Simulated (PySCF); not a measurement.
Input

```
{"job": {"kind": "nmr", "xc": "PBE0", "basis": "pcSseg-1"}, "charge": 0, "multiplicity": 1}
B      0.477701     0.719714    -1.508738
S      0.392862     0.594703     0.425326
C      0.946082    -1.082038     0.768039
C     -1.364822     0.431139     0.767526
H      0.398661    -1.788700     0.128565
H      0.809569    -1.315306     1.832833
H      2.014023    -1.116671     0.515548
H     -1.794431    -0.352138     0.127199
H     -1.523875     0.209668     1.831734
H     -1.824586     1.396385     0.518039
H      1.678058     0.688774    -1.726905
H     -0.029811     1.807428    -1.732210
H     -0.148790    -0.245088    -1.924766
```

Run with:

```sh
OMP_NUM_THREADS=1 python probes_run.py task.json out
```

Geometry: PBE0-D3(BJ)/def2-SVP.

These are results of PBE0/pcSseg-1, SCF density, gas phase, non-relativistic in PySCF 2.14.0, not measurements.

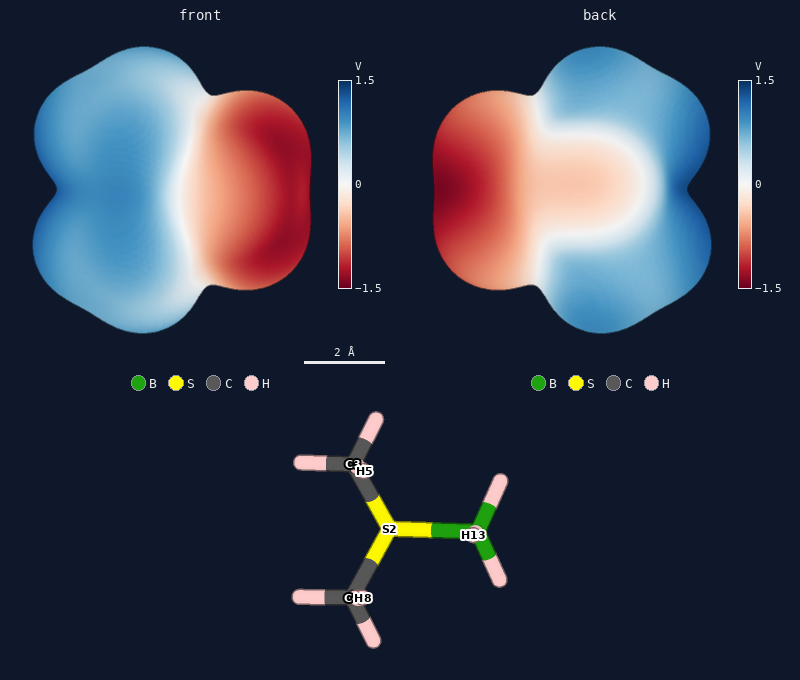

C2H9BS (B(SMe2)H3). The electrostatic potential painted on the density surface at 0.001 e/bohr³, seen from the front and from behind; the colour scale runs from red (negative) to blue (positive). The bare structure is drawn below in the same view.

Which sites attract a positive test charge, and which a negative one?

A positive charge is drawn to the negative regions and a negative charge to the positive ones. The most negative region (about −1.4 V) lies over H11, the most positive (about +1.3 V) over H6 and H9.

How polar is the molecule by this calculation?

Its dipole moment is 4.90 D.

Run time: the PBE0/pcSseg-1 NMR shielding run behind this (13 atoms in its input) took 33 s (wall time) on one thread of AMD EPYC, with a peak memory of 0.58 GiB. The host was shared, so the time is rough.
